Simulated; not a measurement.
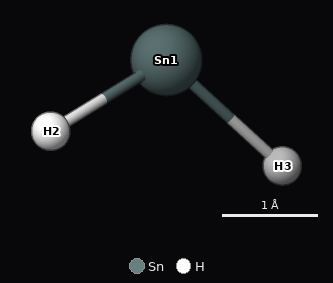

**Figure 1.** The structure as given in the input (ball-and-stick view, seen at a tilt; atoms are numbered from 1 in the order of the input). Sticks mark near contacts. Bond lengths as drawn: H–Sn 1.72 Å.

## Run report: SnH₂, geometry relaxation

The run: geometry relaxation of SnH₂. Method and program: PBE0/def2-SVP, RKS, core potentials def2-SVP.

Figures and captions count atoms from 1; the log counts them from 0 in places.

The input
```yaml
crystal:
  periodic: [false, false, false]
  atoms:
    - {symbol: Sn, position_ang: [-1.068500, 0.526400, -0.649600]}
    - {symbol: H, position_ang: [-0.474600, 1.299100, -2.067100]}
    - {symbol: H, position_ang: [-1.663100, 1.659000, 0.502600]}
basis:
  gaussian:
    orbitals: def2-SVP
hamiltonian:
  xc: {name: PBE0}
relax: {}
```

Run as:
```bash
dft run in.yaml --threads 1 --pin off --max-ram 3480MiB --events-out events.jsonl --progress --plain --runs-dir runs
```

What the program printed
```
The last accepted step is kept in runs//last_step.txt (removed where the run ends without a failure and the disk answers)
Functional definition: PBE0
  name "PBE0"
  parameter a = 0.25
  parameter kappa = 0.804
  parameter beta = 0.06672455060314922
  exchange = (1 - a)*pbe_x(kappa = kappa, mu = beta*pi^2/3) + a*exact_x
  correlation = pbe_c(beta = beta)
486 factors; integrals over basis functions are off by at most 3.7e-4 eV
mean field evaluation 1: about -5862.0983 eV, gradient 8.2e0 eV
mean field evaluation 2: about -5862.3353 eV, gradient 3.7e0 eV
mean field evaluation 4: about -5862.3945 eV, gradient 9.1e-2 eV
mean field evaluation 8: about -5862.3938 eV, gradient 2.4e-4 eV
mean field -5862.39381906 eV, -215.4389991771 hartree, gradient 5.9e-5 eV, S^2 0.000000; 0 other end points of the search recorded, 0 dependent functions left out
the calculation of the forces begins
reference -5862.39384079 eV, -215.4389999758 hartree; 12, 12 occupied and 24, 24 virtual orbitals, 486 factors
relax step   1: F+E_penalty+E_count = -5862.39381906 eV  Δ(F+E_penalty+E_count) = +0.000e0 eV  max|allowed force component| = 2.049e0 eV/Å  Δτ_max = 0.0000 Å  (21 SCF iters, accepted)
these checks for a lower state are left out or cut short: starts, cluster_reference, orbital_swaps, neighbouring_geometries, increment
486 factors; integrals over basis functions are off by at most 2.9e-4 eV
mean field evaluation 16: about -5862.6515 eV, gradient 1.5e-4 eV
mean field -5862.65152300 eV, -215.4484696223 hartree, gradient 2.1e-5 eV, S^2 0.000000; 0 other end points of the search recorded, 0 dependent functions left out
the calculation of the forces begins
reference -5862.65154418 eV, -215.4484704008 hartree; 12, 12 occupied and 24, 24 virtual orbitals, 486 factors
relax step   2: F+E_penalty+E_count = -5862.65152300 eV  Δ(F+E_penalty+E_count) = -2.577e-1 eV  max|allowed force component| = 5.498e-1 eV/Å  Δτ_max = 0.1945 Å  (24 SCF iters, accepted)
these checks for a lower state are left out or cut short: starts, cluster_reference, orbital_swaps, neighbouring_geometries, increment
486 factors; integrals over basis functions are off by at most 3.1e-4 eV
mean field -5862.68204165 eV, -215.4495911619 hartree, gradient 7.3e-5 eV, S^2 0.000000; 0 other end points of the search recorded, 0 dependent functions left out
the calculation of the forces begins
reference -5862.68206276 eV, -215.4495919378 hartree; 12, 12 occupied and 24, 24 virtual orbitals, 486 factors
relax step   3: F+E_penalty+E_count = -5862.68204165 eV  Δ(F+E_penalty+E_count) = -3.052e-2 eV  max|allowed force component| = 1.770e-1 eV/Å  Δτ_max = 0.0341 Å  (22 SCF iters, accepted)
these checks for a lower state are left out or cut short: starts, cluster_reference, orbital_swaps, neighbouring_geometries, increment
486 factors; integrals over basis functions are off by at most 3.0e-4 eV
mean field evaluation 32: about -5862.6908 eV, gradient 6.8e-5 eV
mean field -5862.69078541 eV, -215.4499124893 hartree, gradient 6.8e-5 eV, S^2 0.000000; 0 other end points of the search recorded, 0 dependent functions left out
the calculation of the forces begins
reference -5862.69080642 eV, -215.4499132613 hartree; 12, 12 occupied and 24, 24 virtual orbitals, 486 factors
relax step   4: F+E_penalty+E_count = -5862.69078541 eV  Δ(F+E_penalty+E_count) = -8.744e-3 eV  max|allowed force component| = 2.640e-2 eV/Å  Δτ_max = 0.0535 Å  (22 SCF iters, accepted)
these checks for a lower state are left out or cut short: starts, cluster_reference, orbital_swaps, neighbouring_geometries, increment
486 factors; integrals over basis functions are off by at most 3.0e-4 eV
mean field -5862.69090738 eV, -215.4499169715 hartree, gradient 1.8e-5 eV, S^2 0.000000; 0 other end points of the search recorded, 0 dependent functions left out
the calculation of the forces begins
reference -5862.69092840 eV, -215.4499177442 hartree; 12, 12 occupied and 24, 24 virtual orbitals, 486 factors
relax step   5: F+E_penalty+E_count = -5862.69090738 eV  Δ(F+E_penalty+E_count) = -1.220e-4 eV  max|allowed force component| = 7.917e-3 eV/Å  Δτ_max = 0.0059 Å  (19 SCF iters, accepted)
```

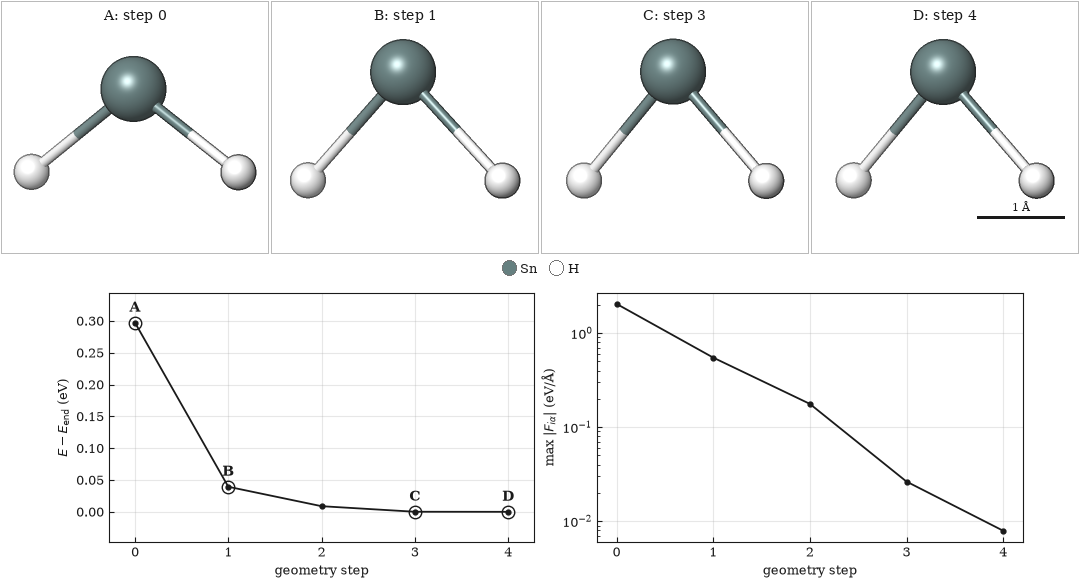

**Figure 2.** Frames of the relaxation (ball-and-stick view, seen at a tilt) above the curves, on which the letters mark them (the first geometry is step 0 here and step 1 in the log).

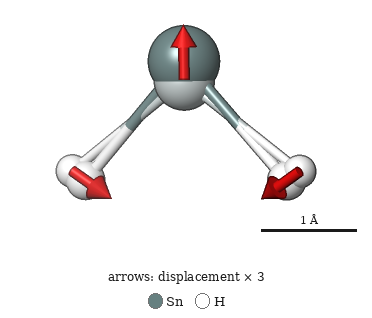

**Figure 3.** Start (faint) and end (solid) with the displacements as red arrows, magnified 3 times (ball-and-stick view, seen at a tilt). The two geometries are laid on each other by the best rigid fit. Over 4 geometry steps the energy falls by 0.297 eV. Largest force component: 2 eV/Å at the start, 0.0079 eV/Å at the end. The largest moves after the best rigid fit, 0.20 Å, are those of Sn1, H2 and H3. By element the largest moves are Sn 0.20 Å, H 0.19 Å. Among the contacts that change: Sn1–H2 1.720 → 1.781 Å. Among the angles that change: H2–Sn1–H3 112.0° → 90.3°. (Atoms are counted from 1 in the order of the input.)

```
486 factors; integrals over basis functions are off by at most 3.0e-4 eV
mean field -5862.69090738 eV, -215.4499169715 hartree, gradient 1.8e-5 eV, S^2 0.000000; 1 other end points of the search recorded, 0 dependent functions left out
the calculation of the forces begins
reference -5862.69092840 eV, -215.4499177442 hartree; 12, 12 occupied and 24, 24 virtual orbitals, 486 factors
Total energy: -5862.69092840 eV, -215.4499177442 hartree
Atom 0 at    -1.068681     0.332104    -0.621989 Å, force    -0.000007    -0.007917     0.001125 eV/Å
Atom 1 at    -0.542937     1.417158    -1.932981 Å, force     0.000212     0.003905    -0.001014 eV/Å
Atom 2 at    -1.594582     1.735239     0.340870 Å, force    -0.000204     0.004012    -0.000111 eV/Å
Dipole moment:     0.000008    -0.120302     0.016831 e Å
```

Trajectory as extended XYZ (Å, eV, eV/Å), 5 frames, from step=1 to step=5
```
3
Properties=species:S:1:pos:R:3:forces:R:3 step=1 energy=-5862.39382
Sn   -1.0685    0.5264   -0.6496   -0.0063  -2.0494   0.3010
H    -0.4746    1.2991   -2.0671    0.0702   1.0101  -0.2962
H    -1.6631    1.6590    0.5026   -0.0639   1.0393  -0.0048
3
Properties=species:S:1:pos:R:3:forces:R:3 step=2 energy=-5862.65152
Sn   -1.0687    0.3338   -0.6223   -0.0002   0.5498  -0.0765
H    -0.5098    1.4063   -2.0045   -0.2040  -0.2130   0.4794
H    -1.6277    1.7444    0.4127    0.2042  -0.3368  -0.4029
3
Properties=species:S:1:pos:R:3:forces:R:3 step=3 energy=-5862.68204
Sn   -1.0687    0.3510   -0.6246    0.0000   0.0229  -0.0032
H    -0.5235    1.4018   -1.9737   -0.0811   0.0131   0.1770
H    -1.6140    1.7317    0.3842    0.0811  -0.0360  -0.1738
3
Properties=species:S:1:pos:R:3:forces:R:3 step=4 energy=-5862.69078
Sn   -1.0687    0.3279   -0.6214    0.0000   0.0264  -0.0038
H    -0.5452    1.4200   -1.9283    0.0045  -0.0146  -0.0079
H    -1.5923    1.7366    0.3356   -0.0045  -0.0118   0.0117
3
Properties=species:S:1:pos:R:3:forces:R:3 step=5 energy=-5862.69091
Sn   -1.0687    0.3321   -0.6220    0.0000  -0.0079   0.0011
H    -0.5429    1.4172   -1.9330    0.0002   0.0039  -0.0010
H    -1.5946    1.7352    0.3409   -0.0002   0.0040  -0.0001
```

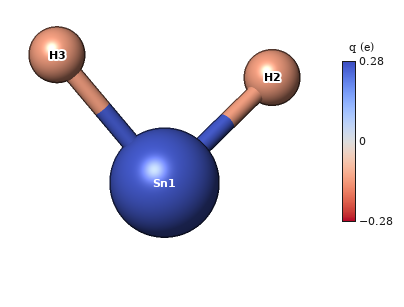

**Figure 4.** Mulliken charges, as the colour of each atom (ball-and-stick view, seen at a tilt; atoms are numbered from 1 in the order of the input). By element: Sn +0.26 and H −0.13 e.

Summary

- outcome: converged
- total energy: −215.449918 hartree
- basis functions: 36
- largest force: 0.008 eV/Å
- SCF solution under orbital rotations: stable
- dipole moment: 0.58 D
- hardware: 1 thread of Arm Neoverse V1, 24 GiB of memory available, shared host
- wall time: 5.1 s
- peak memory: 0.084 GiB
